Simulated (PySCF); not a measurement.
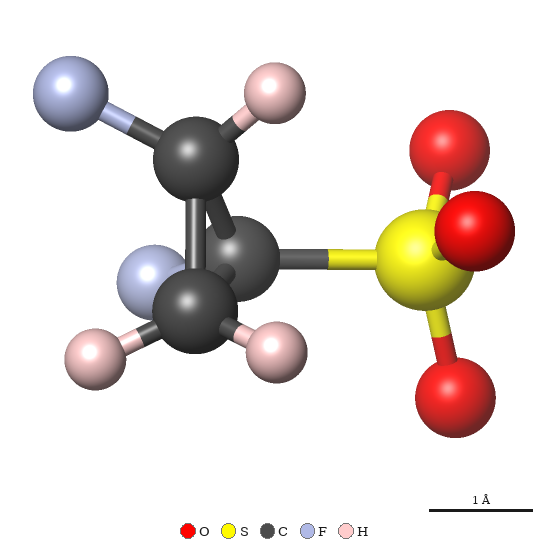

The picture shows a molecular structure as a ball-and-stick model. Every bond is drawn as one stick, whatever its order.

Charge −1, singlet. Computed geometry: GFN2-xTB optimisation. No frequency run is at hand to confirm it as a minimum.

**Give the formula.**

C₃H₃F₂O₃S⁻, 12 atoms: 3 carbon, 3 hydrogen, 2 fluorine, 3 oxygen and 1 sulfur.

**What is its SMILES?**

O=S(=O)([O-])[C@@]1(F)C[C@@H]1F

**Describe its rings.**

Independent rings (smallest set): 1 of 3 members.

**Name some functional groups or characteristic bonds that it holds.**

Among them: C–F bond.

**Give the symmetry (Schoenflies symbol).**

C1.

More results for the same structure follow; atom numbers are the same in all pictures, views and colours differ.

**Shape**

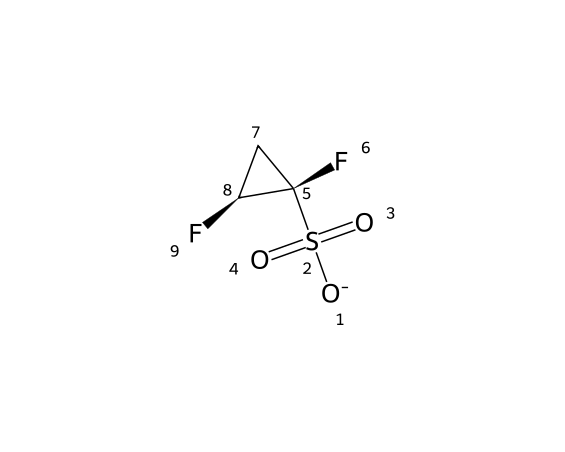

Skeletal drawing with numbered atoms; wedges and dashes mark any stereocentres. The configuration is that of a computed structure (GFN2-xTB).

**What are the Cahn–Ingold–Prelog descriptors?**

C5: S; C8: S.

**Bond orders**

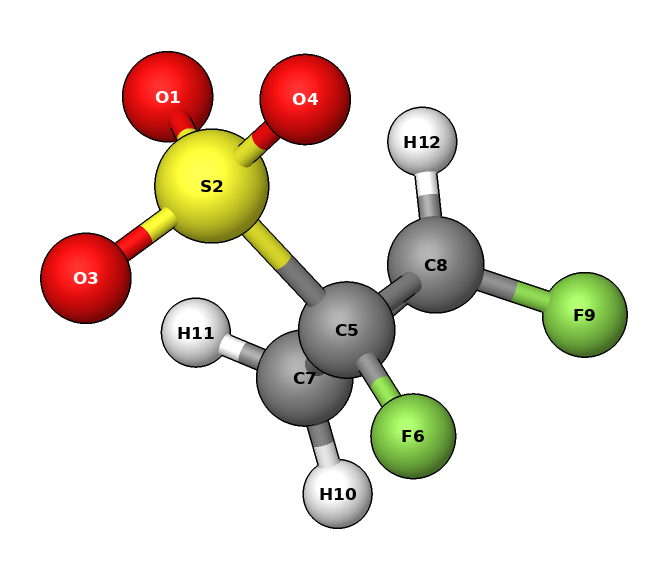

Every bond is drawn as one stick. No frequency run is at hand to confirm it as a minimum. Computed with PBE0/pcSseg-1 (PySCF 2.14.0).

**Which bond has the lowest Mayer bond order?**

S2–C5, 0.79, at 1.842 Å.

List the Mayer bond orders of O1–S2, S2–O3, S2–O4, S2–C5, C5–F6, C5–C7, C5–C8, C7–C8, C7–H10, C7–H11, C8–F9, C8–H12.

```json
{"bond": "O1–S2", "Mayer order": "1.59", "length (Å)": "1.459"}
{"bond": "S2–O3", "Mayer order": "1.68", "length (Å)": "1.451"}
{"bond": "S2–O4", "Mayer order": "1.69", "length (Å)": "1.450"}
{"bond": "S2–C5", "Mayer order": "0.79", "length (Å)": "1.842"}
{"bond": "C5–F6", "Mayer order": "0.91", "length (Å)": "1.362"}
{"bond": "C5–C7", "Mayer order": "0.90", "length (Å)": "1.492"}
{"bond": "C5–C8", "Mayer order": "0.88", "length (Å)": "1.482"}
{"bond": "C7–C8", "Mayer order": "0.94", "length (Å)": "1.500"}
{"bond": "C7–H10", "Mayer order": "0.93", "length (Å)": "1.081"}
{"bond": "C7–H11", "Mayer order": "0.93", "length (Å)": "1.078"}
{"bond": "C8–F9", "Mayer order": "0.89", "length (Å)": "1.374"}
{"bond": "C8–H12", "Mayer order": "0.94", "length (Å)": "1.081"}
```

**Electronic properties**

No frequency run is at hand to confirm it as a minimum. Level of theory: PBE0/def2-SVPD, gas phase (PySCF 2.14.0).

**Give the mean static polarisability at this level.**

69.9 bohr³.

**What is the HOMO energy (Kohn–Sham orbital)?**

−2.94 eV.

**NMR shielding**

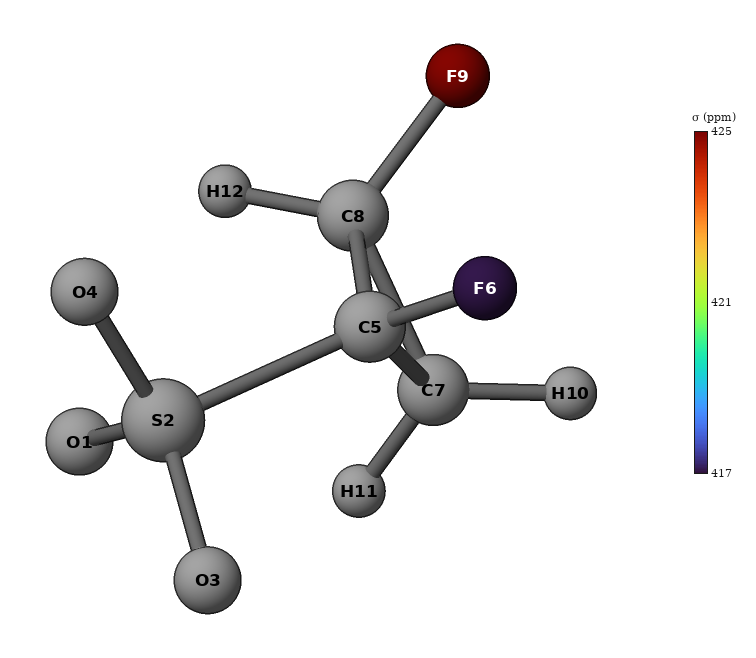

Atoms are coloured by their isotropic NMR shieldings (F only, the others grey). No frequency run is at hand to confirm it as a minimum. Level of theory: GIAO PBE0/pcSseg-1 NMR shielding, non-relativistic, gas phase (PySCF 2.14.0).

List the isotropic NMR shieldings of the F atoms.

| atom | σ (ppm) |
| --- | --- |
| F6 | 417.1 |
| F9 | 424.9 |

Wall time of the runs with 12 atoms in the input: PBE0/pcSseg-1 NMR shielding, 28 s; TDDFT PBE0/def2-SVPD, 45 s. They ran on one thread of Arm Neoverse V1. This isn't a like-for-like benchmark. The hosts were shared with other jobs.
